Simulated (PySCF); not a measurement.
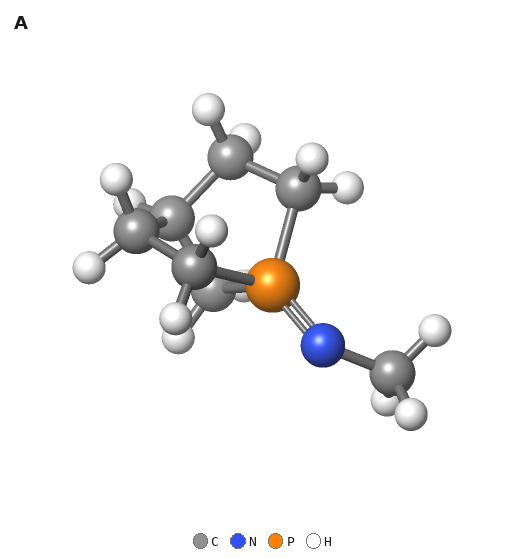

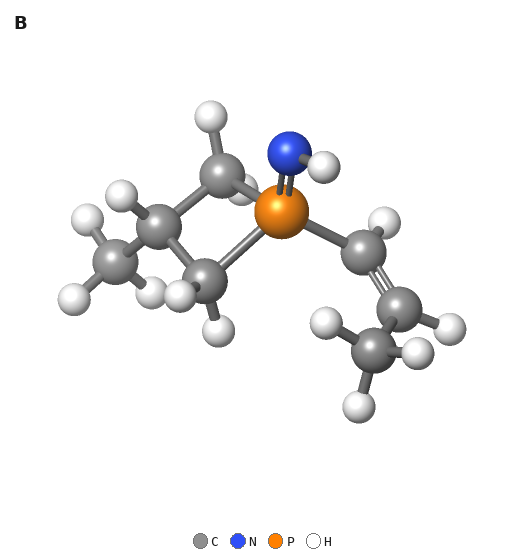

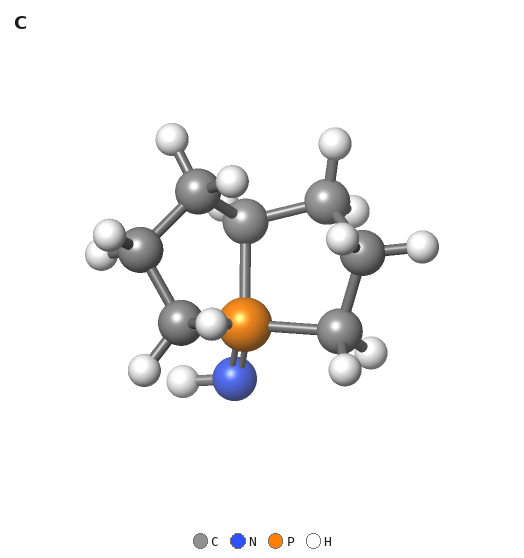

3 stationary structures of one formula. Geometries: GFN2-xTB. Electronic energies: PBE0/pcSseg-1 (PySCF 2.14.0), without zero-point energy. No frequency run is at hand to confirm each as a minimum. Each is one conformer, not always the lowest.

**Are they conformers, stereoisomers or constitutional isomers?**

They are constitutional isomers of C7H14NP: A `CN=[P@]12CC[C@H](CC1)C2`, B `C/C=C\[P@]1(=N)C[C@H](C)C1`, C `N=[P@]12CCC[C@H]1CCC2`.

**Rank them by energy, lowest first.**

C is lowest; A lies 13.3 kcal/mol above it, B lies 36.8 kcal/mol above it.

The geometry is semi-empirical. Around P such bond lengths and angles can be off by a tenth of an ångström or more and by several degrees, and values that hang on the shape move with them.

Run times: 3 timed runs behind this (PBE0/pcSseg-1 NMR shielding; inputs of 23 atoms) took 2.3 to 2.6 min of wall time each, on one thread (processor not recorded).
